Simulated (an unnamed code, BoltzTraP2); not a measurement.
**Strain and the band edges of LiTlCl2 (invented, alpha-NaFeO2 type)**

Aim: how do the band edges of LiTlCl2 (invented, alpha-NaFeO2 type) move and split under small strains? The cell was relaxed beforehand at this level; its volume lies 9.8 % under that of the starting entry.

Program: the unnamed code. Level of theory: DFT PBEsol, scalar-relativistic, plane waves, PAW. Results are calculated unless marked as measured.

## Step 1: Starting point

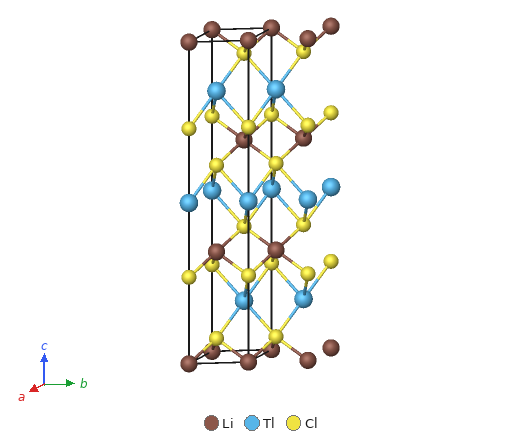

The starting structure, seen slightly off an axis (lithium brown, thallium blue, chlorine yellow). 1×2×1 cells are drawn. This picture shows the conventional cell, with its axes. Bonds to atoms that aren't drawn are left out. Some periodic images of atoms are drawn too.

## Step 2: Tight relaxation

The runs that follow take small differences, which need a base closer to rest than an ordinary relaxation gives.

input.yaml reads:

```yaml
crystal:
  lattice:
    - [1.9320438649, 1.1154660455, 7.0880249863]
    - [-1.9320438649, 1.1154660455, 7.0880249863]
    - [0.0, -2.230932091, 7.0880249863]
  atoms:
    - { symbol: Li, position: [1.0, 0.0, 0.0] }
    - { symbol: Tl, position: [0.5, 0.5, 0.5] }
    - { symbol: Cl, position: [0.2691433828, 0.2691433828, 0.2691433828] }
    - { symbol: Cl, position: [0.7308566172, 0.7308566172, 0.7308566172] }
kpoints:
  mp_grid: { grid: [9, 9, 9] }
hamiltonian:
  xc: pbesol
scf:
  occupations: { method: fixed }
output:
  forces: true
  stress: true
  eigenvalues: true
relax:
  adjacent_minimum: "off"
  f_tol: 0.001
  max_steps: 60
  cell: { stress_tol: 0.01 }
```

The run is started by

```console
$ dft run input.yaml --threads 2 --pin off --max-ram 5120MiB --backend cpu --events-out ev --progress --plain --runs-dir out
```

Numbers of over 12 decimals in the logs are rounded to 6 here.

Log:

```text
[...]
cell:  # Å, volume = 91.6499 Å³
    - [1.931830, 1.115343, 7.089299]
    - [-1.931830, 1.115343, 7.089299]
    - [0, -2.230685, 7.089299]
  atoms:
    - { symbol: Li, position: [1.0, 5.551115123125783e-17, 0.0] }
    - { symbol: Tl, position: [0.5, 0.5, 0.5] }
    - { symbol: Cl, position: [0.269124, 0.269124, 0.269124] }
    - { symbol: Cl, position: [0.730876, 0.730876, 0.730876] }
[key lines of the parts left out:]
SCF converged after 7 iterations
Free energy (F): -13625.611930 eV
Fermi energy:    4.155880 eV
P = ⅓ Tr σ = -0.0008 GPa (-0.008 kbar)
```

Elapsed: 13 s, on 2 threads of Intel Xeon Platinum 8375C at 2.90GHz (Ice Lake), shared host; peak memory 0.52 GiB; 26 s of CPU time.

Little changed from the start: no atom moved by 0.005 Å and no cell edge by 0.1 %.

Numbers from this step:

| Item | Value |
| --- | --- |
| free energy | -13625.6119 eV |
| pressure | -8.26e-4 GPa |
| energy per atom | -3406.4030 eV |
| volume per atom | 22.91 Å³ |
| VBM k | 0.4444, 0.4444, 0.4444 |
| CBM k | 0, 0.4444, 0.4444 |
| gap on the ground-state mesh | 2.173 eV |
| direct gap on the ground-state mesh | 3.329 eV |

## Step 3: Curvature at the band edges

Central differences along 13 directions give the curvature at each extremum. Two step lengths are used, which the caption names.

input.yaml reads:

```yaml
crystal:
  lattice:
    - [1.9318301906, 1.1153426806, 7.0892986325]
    - [-1.9318301906, 1.1153426806, 7.0892986325]
    - [0.0, -2.2306853611, 7.0892986325]
  atoms:
    - { symbol: Li, position: [1.0, 0.0, 0.0] }
    - { symbol: Tl, position: [0.5, 0.5, 0.5] }
    - { symbol: Cl, position: [0.2691235704, 0.2691235704, 0.2691235704] }
    - { symbol: Cl, position: [0.7308764296, 0.7308764296, 0.7308764296] }
kpoints:
  mp_grid: { grid: [9, 9, 9] }
hamiltonian:
  xc: pbesol
scf:
  occupations: { method: gaussian, width: 0.01 }
  n_extra_bands: 10
output:
  eigenvalues: true
  eigenstates:
    kpoints:
      - [0.0, -0.5, -0.5]
      - [0.002459683, -0.502459683, -0.5]
      - [0.001420098, -0.498579902, -0.502840197]
      - [0.009026375, -0.490973625, -0.490973625]
      - [0.002743419, -0.500735097, -0.502008322]
      - [0.000735097, -0.502743419, -0.497991678]
      - [0.008121869, -0.495356647, -0.493617389]
      - [-0.004643353, -0.508121869, -0.506382611]
      [... 151 more points cut here ...]
checkpoint:
  read: start.run
  write: ck
  compress: false
  write_wavefunctions: false
  write_every: 100000
```

Log:

```text
Warning: checkpoint.read: basis.xc_grid differs: saved 2, current 1 (points along each axis for each point of the dense box; where the key is left out runs that use forces, runs that use the stress, dielectric runs by a finite field, finite-displacement phonons, runs of phonons.displacement_patterns under a GGA or a meta-GGA, phonons by method: dfpt, dielectric runs by the response, runs on support functions, runs on [...]
[...]
--- Band table (eV; the first three rows and the last of 85) ---
  k-point 0: bands = [... 11 lower, 2.7248, 2.7248, 2.8561, 2.8561, 8.2937, 11.0063, 11.2471, 11.2471, ... 6 higher]
  k-point 1: bands = [... 11 lower, 2.6324, 2.6794, 2.8401, 3.2804, 8.5634, 10.3520, 11.2322, 11.3835, ... 6 higher]
  k-point 2: bands = [... 11 lower, 2.4500, 2.6042, 2.7565, 3.5797, 8.7941, 9.0293, 11.0180, 11.7456, ... 6 higher]
  k-point 84: bands = [... 11 lower, 2.5479, 2.6825, 2.9291, 4.0951, 8.1234, 10.5894, 10.6702, 11.5012, ... 6 higher]
[key lines of the parts left out:]
SCF converged after 3 iterations
Free energy (F): -13625.611934 eV
Fermi energy:    5.242510 eV
```

Run time: 7.5 s. Hardware: 2 threads; peak memory 0.5 GiB; 15 s of CPU time.

This step gave:

```yaml
gap: 2.034 eV
least_direct_gap_at_the_extrema: 3.445 eV
```

Principal masses from central differences at 0.008 and 0.03 1/Å; none where several bands meet, where no mass tensor could be fitted or where the gap at the point is too small for a parabola. Band extrema:

```tsv
band	point	k1	k2	k3	valleys in the zone	degeneracy	E - E_VBM (eV)	direct gap there (eV)	m1 (m_e)	m2 (m_e)	m3 (m_e)	DOS mass of one valley (m_e)	conductivity mass (m_e)	non-parabolicity (1/eV)
conduction	F	0	-0.5	-0.5	3	1	2.034	3.445	0.291	0.556	0.571	0.452	0.429	-
valence	T	-0.5	-0.5	-0.5	1	1	0	3.573	0.281	1.95	1.95	1.02	0.654	-
valence	Γ-S_0 0.62	0	0.2131	-0.2131	6	1	-0.4065	3.605	0.48	1.27	1.42	0.953	0.839	-
```

The refined gap is 2.034 eV, 139 meV under the value on the ground-state mesh, which misses an extremum. Spin–orbit coupling is left out, and with these heavy atoms it can move the edges and change the masses.

## Step 4: Strained cell: uniform, +0.5 %

Uniform scaling of the cell gives the volume potentials and the stiffness against it.

The cell differs from the one that the last finished run ended in (a 7.432 → 7.469 Å, b 7.432 → 7.469 Å, c 7.432 → 7.469 Å).

input.yaml reads:

```yaml
crystal:
  lattice:
    - [1.9414893415, 1.120919394, 7.1247451257]
    - [-1.9414893415, 1.120919394, 7.1247451257]
    - [0.0, -2.2418387879, 7.1247451257]
  atoms:
    - { symbol: Li, position: [1.0, 0.0, 0.0] }
    - { symbol: Tl, position: [0.5, 0.5, 0.5] }
    - { symbol: Cl, position: [0.2691235704, 0.2691235704, 0.2691235704] }
    - { symbol: Cl, position: [0.7308764296, 0.7308764296, 0.7308764296] }
kpoints:
  mp_grid: { grid: [6, 6, 6] }
hamiltonian:
  xc: pbesol
scf:
  occupations: { method: gaussian, width: 0.01 }
  n_extra_bands: 7
output:
  forces: true
  stress: true
  eigenvalues: true
  eigenstates:
    kpoints: [[0.0, 0.5, 0.5], [0.5, 0.0, 0.5], [0.5, 0.5, 0.0], [0.5, 0.5, 0.5]]
  write_potential: true
  volumetric_format: npy
relax:
  adjacent_minimum: "off"
  f_tol: 0.002
  max_steps: 30
```

Log:

```text
[...]
--- Relaxed structure (3 steps of the walk, 3 accepted, 0 SCFs on fresh bases) ---
  F+E_penalty+E_count = -13625.61005172 eV   max|allowed force component| = 1.756e-5 eV/Å
  atoms:
    - { symbol: Li, position: [1.000000, -5.551115123125783e-17, 0.0] }
    - { symbol: Tl, position: [0.500000, 0.500000, 0.500000] }
    - { symbol: Cl, position: [0.268897, 0.268897, 0.268897] }
    - { symbol: Cl, position: [0.731103, 0.731103, 0.731103] }
[key lines of the parts left out:]
SCF converged after 4 iterations
Free energy (F): -13625.610052 eV
Fermi energy:    5.048160 eV
P = ⅓ Tr σ = -0.4068 GPa (-4.068 kbar)
```

The job ended after 6.5 s (2 threads; peak memory 0.45 GiB; 12 s of CPU time).

Hardly anything moved in the relaxation; the energy changed by under 0.2 meV an atom.

From the run's Fermi level; bands 1 to 15 are filled. Levels at the listed points:

```tsv
k1	k2	k3	band 13 (eV)	band 14 (eV)	band 15 (eV)	band 16 (eV)	band 17 (eV)	band 18 (eV)
0	0.5	0.5	-2.715	-2.433	-2.411	1.041	4.374	4.744
0.5	0	0.5	-2.715	-2.433	-2.411	1.041	4.374	4.744
0.5	0.5	0	-2.715	-2.433	-2.411	1.041	4.374	4.744
0.5	0.5	0.5	-2.257	-2.257	-1.041	2.528	5.076	6.495
```

The pressure is -0.41 GPa.

## Step 5: Strained cell: uniform, -0.5 %

The same strain reversed: the difference of the two runs gives the linear term.

The cell differs from the one that the last finished run ended in (a 7.469 → 7.395 Å, b 7.469 → 7.395 Å, c 7.469 → 7.395 Å).

input.yaml, as its differences from that of step 4:

```diff
@@ -2,5 +2,5 @@
   lattice:
-    - [1.9414893415, 1.120919394, 7.1247451257]
-    - [-1.9414893415, 1.120919394, 7.1247451257]
-    - [0.0, -2.2418387879, 7.1247451257]
+    - [1.9221710396, 1.1097659672, 7.0538521393]
+    - [-1.9221710396, 1.1097659672, 7.0538521393]
+    - [0.0, -2.2195319343, 7.0538521393]
   atoms:
```

Log:

```text
[...]
Crystal: 4 atoms, lattice volume = 90.282 Å³
Basis set: ecut = 420 eV, 1745 PW (Γ), FFT grids on a1−a2, a2, −a2+a3, exchange–correlation on 54×100×54 points (8 copies of the dense FFT grid, shifted against one another)
Bands: 22, of which v1, the nominal top of the filled ones, is band 15 counted from 1 (14 counted from 0)
Symmetry: 12 space group operations
[...]
--- Relaxed structure (3 steps of the walk, 3 accepted, 0 SCFs on fresh bases) ---
  F+E_penalty+E_count = -13625.60998839 eV   max|allowed force component| = 2.210e-5 eV/Å
  atoms:
    - { symbol: Li, position: [1.000000, -5.551115123125783e-17, -5.551115123125783e-17] }
    - { symbol: Tl, position: [0.500000, 0.500000, 0.500000] }
    - { symbol: Cl, position: [0.269351, 0.269351, 0.269351] }
    - { symbol: Cl, position: [0.730649, 0.730649, 0.730649] }
[key lines of the parts left out:]
SCF converged after 4 iterations
Free energy (F): -13625.609988 eV
Fermi energy:    5.366250 eV
P = ⅓ Tr σ = 0.4392 GPa (4.392 kbar)
```

Elapsed: 6 s, on 2 threads; peak memory 0.45 GiB; 11 s of CPU time.

Hardly anything moved in the relaxation; the energy changed by under 0.2 meV an atom.

From the run's Fermi level; bands 1 to 15 are filled. Levels at the listed points:

```tsv
k1	k2	k3	band 13 (eV)	band 14 (eV)	band 15 (eV)	band 16 (eV)	band 17 (eV)	band 18 (eV)
0	0.5	0.5	-2.739	-2.453	-2.445	0.9925	4.411	4.789
0.5	0	0.5	-2.739	-2.453	-2.445	0.9925	4.411	4.789
0.5	0.5	0	-2.739	-2.453	-2.445	0.9925	4.411	4.789
0.5	0.5	0.5	-2.288	-2.288	-0.9925	2.585	5.059	6.62
```

The pressure is 0.44 GPa.

## Step 6: Strained cell: along x, +0.5 %

A stretch along x gives the potentials and stresses for that axis.

input.yaml, as its differences from that of step 5:

```diff
@@ -2,5 +2,5 @@
   lattice:
-    - [1.9221710396, 1.1097659672, 7.0538521393]
-    - [-1.9221710396, 1.1097659672, 7.0538521393]
-    - [0.0, -2.2195319343, 7.0538521393]
+    - [1.9414893415, 1.1153426806, 7.0892986325]
+    - [-1.9414893415, 1.1153426806, 7.0892986325]
+    - [0.0, -2.2306853611, 7.0892986325]
   atoms:
```

Log:

```text
[...]
Crystal: 4 atoms, lattice volume = 92.108 Å³
Basis set: ecut = 420 eV, 1813 PW (Γ), FFT grids on a1−a2, a2, −a2+a3, exchange–correlation on 54×100×54 points (8 copies of the dense FFT grid, shifted against one another)
Bands: 22, of which v1, the nominal top of the filled ones, is band 15 counted from 1 (14 counted from 0)
Symmetry: 4 space group operations
[...]
--- Relaxed structure (3 steps of the walk, 3 accepted, 0 SCFs on fresh bases) ---
  F+E_penalty+E_count = -13625.61161033 eV   max|allowed force component| = 6.614e-4 eV/Å
  atoms:
    - { symbol: Li, position: [1.0, 1.1102230246251565e-16, 5.551115123125783e-17] }
    - { symbol: Tl, position: [0.5, 0.5, 0.500000] }
    - { symbol: Cl, position: [0.268422, 0.268422, 0.270337] }
    - { symbol: Cl, position: [0.731578, 0.731578, 0.729663] }
[key lines of the parts left out:]
SCF converged after 4 iterations
Free energy (F): -13625.611610 eV
Fermi energy:    5.160246 eV
P = ⅓ Tr σ = -0.1188 GPa (-1.188 kbar)
```

Elapsed: 11 s, on 2 threads; peak memory 0.49 GiB.

Hardly anything moved in the relaxation; the energy changed by under 0.2 meV an atom.

From the run's Fermi level; bands 1 to 15 are filled. Levels at the listed points:

```tsv
k1	k2	k3	band 13 (eV)	band 14 (eV)	band 15 (eV)	band 16 (eV)	band 17 (eV)	band 18 (eV)
0	0.5	0.5	-2.722	-2.449	-2.427	1.034	4.388	4.771
0.5	0	0.5	-2.722	-2.449	-2.427	1.034	4.388	4.771
0.5	0.5	0	-2.731	-2.442	-2.438	1.026	4.37	4.707
0.5	0.5	0.5	-2.282	-2.278	-1.026	2.537	5.059	6.493
```

## Step 7: Strained cell: along x, -0.5 %

The same strain reversed: the difference of the two runs gives the linear term.

input.yaml, as its differences from that of step 6:

```diff
@@ -2,4 +2,4 @@
   lattice:
-    - [1.9414893415, 1.1153426806, 7.0892986325]
-    - [-1.9414893415, 1.1153426806, 7.0892986325]
+    - [1.9221710396, 1.1153426806, 7.0892986325]
+    - [-1.9221710396, 1.1153426806, 7.0892986325]
     - [0.0, -2.2306853611, 7.0892986325]
```

Log:

```text
[...]
Crystal: 4 atoms, lattice volume = 91.192 Å³
Basis set: ecut = 420 eV, 1777 PW (Γ), FFT grids on a1−a2, a2, −a2+a3, exchange–correlation on 54×100×54 points (8 copies of the dense FFT grid, shifted against one another)
Bands: 22, of which v1, the nominal top of the filled ones, is band 15 counted from 1 (14 counted from 0)
Symmetry: 4 space group operations
[...]
--- Relaxed structure (3 steps of the walk, 3 accepted, 0 SCFs on fresh bases) ---
  F+E_penalty+E_count = -13625.61160400 eV   max|allowed force component| = 8.568e-4 eV/Å
  atoms:
    - { symbol: Li, position: [1.0, -5.551115123125783e-17, 5.551115123125783e-17] }
    - { symbol: Tl, position: [0.500000, 0.500000, 0.500000] }
    - { symbol: Cl, position: [0.269793, 0.269793, 0.267985] }
    - { symbol: Cl, position: [0.730207, 0.730207, 0.732015] }
[key lines of the parts left out:]
SCF converged after 4 iterations
Free energy (F): -13625.611604 eV
Fermi energy:    5.246600 eV
P = ⅓ Tr σ = 0.1221 GPa (1.221 kbar)
```

Elapsed: 11 s, on 2 threads; peak memory 0.49 GiB.

No atom moved by 0.005 Å in the relaxation.

From the run's Fermi level; bands 1 to 15 are filled. Levels at the listed points:

```tsv
k1	k2	k3	band 13 (eV)	band 14 (eV)	band 15 (eV)	band 16 (eV)	band 17 (eV)	band 18 (eV)
0	0.5	0.5	-2.728	-2.433	-2.424	1.004	4.403	4.768
0.5	0	0.5	-2.728	-2.433	-2.424	1.004	4.403	4.768
0.5	0.5	0	-2.72	-2.443	-2.409	1.012	4.42	4.832
0.5	0.5	0.5	-2.262	-2.258	-1.004	2.58	5.081	6.579
```

## Step 8: Strained cell: along z, +0.5 %

A stretch along z gives the potentials and stresses for that axis.

The cell differs from the one that the last finished run ended in (a 7.429 → 7.466 Å, b 7.429 → 7.466 Å, c 7.432 → 7.466 Å).

input.yaml, as its differences from that of step 7:

```diff
@@ -2,5 +2,5 @@
   lattice:
-    - [1.9221710396, 1.1153426806, 7.0892986325]
-    - [-1.9221710396, 1.1153426806, 7.0892986325]
-    - [0.0, -2.2306853611, 7.0892986325]
+    - [1.9318301906, 1.1153426806, 7.1247451257]
+    - [-1.9318301906, 1.1153426806, 7.1247451257]
+    - [0.0, -2.2306853611, 7.1247451257]
   atoms:
```

Log:

```text
[...]
Crystal: 4 atoms, lattice volume = 92.108 Å³
Basis set: ecut = 420 eV, 1811 PW (Γ), FFT grids on a1−a2, a2, −a2+a3, exchange–correlation on 54×100×54 points (8 copies of the dense FFT grid, shifted against one another)
Bands: 22, of which v1, the nominal top of the filled ones, is band 15 counted from 1 (14 counted from 0)
Symmetry: 12 space group operations
[...]
--- Relaxed structure (3 steps of the walk, 3 accepted, 0 SCFs on fresh bases) ---
  F+E_penalty+E_count = -13625.61138678 eV   max|allowed force component| = 7.592e-6 eV/Å
  atoms:
    - { symbol: Li, position: [1.0, 0.0, 0.0] }
    - { symbol: Tl, position: [0.500000, 0.500000, 0.500000] }
    - { symbol: Cl, position: [0.269014, 0.269014, 0.269014] }
    - { symbol: Cl, position: [0.730986, 0.730986, 0.730986] }
[key lines of the parts left out:]
SCF converged after 4 iterations
Free energy (F): -13625.611387 eV
Fermi energy:    5.132164 eV
P = ⅓ Tr σ = -0.1776 GPa (-1.776 kbar)
```

Elapsed: 6 s, on 2 threads; peak memory 0.46 GiB.

(Continued in part 2 of 2.)

[Launcher and loader lines and one remark on files are left out of these logs.]

[Logs are printed without paths, hosts, clocks, repeated set-up lines and the standing remarks that a program may print on its own settings, such as how far it seeks lower states.]

[Hosts, paths, dates, database ids (printed as entryN), source tags and the programs' standing remarks are cut or masked in the printed files.]
